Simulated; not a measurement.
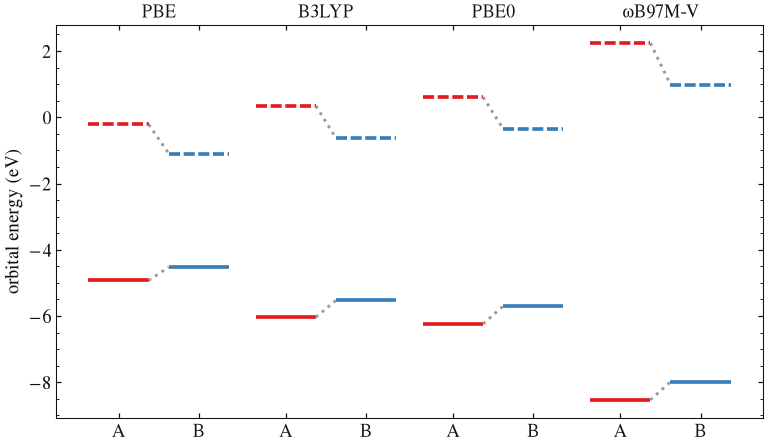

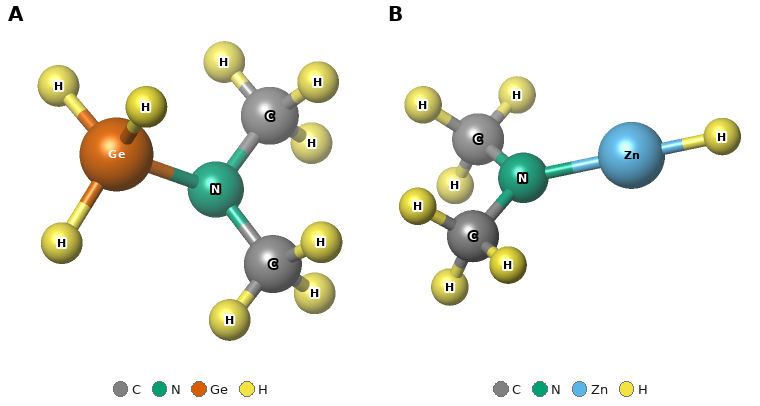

One change: A, C₂H₉GeN (SMILES C[N](C)[GeH3]), becomes B, C₂H₇NZn (SMILES C[N](C)[ZnH]). GeH₃ on N is replaced by ZnH. HOMO (solid) and LUMO (dashed) computed in def2-TZVPP at PBE0-D4/def2-TZVP geometries, both minima by their frequencies, gas phase. Empty levels above zero depend strongly on the basis.

What does the change do to HOMO and LUMO?

PBE: the HOMO rises by 0.40 eV, the LUMO falls by 0.88 eV, and the separation goes from 4.71 to 3.43 eV. B3LYP: the HOMO rises by 0.51 eV, the LUMO falls by 0.97 eV, and the separation goes from 6.38 to 4.90 eV. PBE0: the HOMO rises by 0.54 eV, the LUMO falls by 0.96 eV, and the separation goes from 6.84 to 5.35 eV. ωB97M-V: the HOMO rises by 0.54 eV, the LUMO falls by 1.25 eV, and the separation goes from 10.77 to 8.98 eV.

Do the functionals agree on the effect?

They agree on the direction for both levels; the HOMO shift lies between 0.40 and 0.54 eV and the LUMO shift between −1.25 and −0.88 eV, while the separations themselves differ by up to 6.1 eV between functionals.
